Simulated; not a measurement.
# Band structure of WGe₂P₄ monolayer

WGe₂P₄ monolayer; a = 3.496 Å in the plane. These bands were calculated with the PBE functional (a plane-wave cutoff of 420 eV and 18 × 18 × 1 k-points). Zero is the top of the valence band.

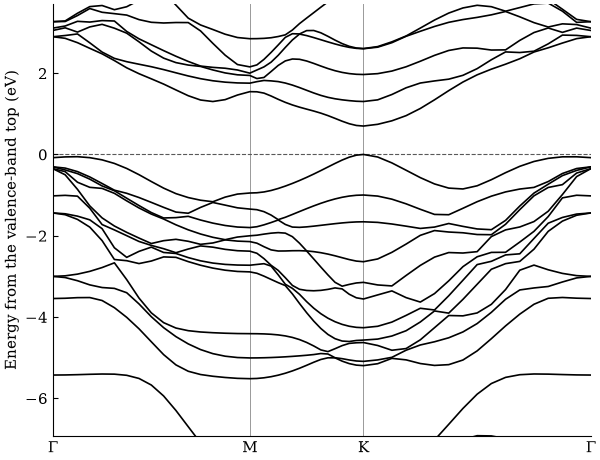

Both band edges lie at K on this path. The gap is 0.70 eV and direct on this path, to within 0.01 eV. Spin–orbit coupling is left out.

The run (SCF, bands and DOS, PBE-D3(BJ), Ge2P4W, 7 atoms, k-mesh 18×18×1, cutoff 420 eV) took 51 s on 2 threads of Arm Neoverse V1, shared host.
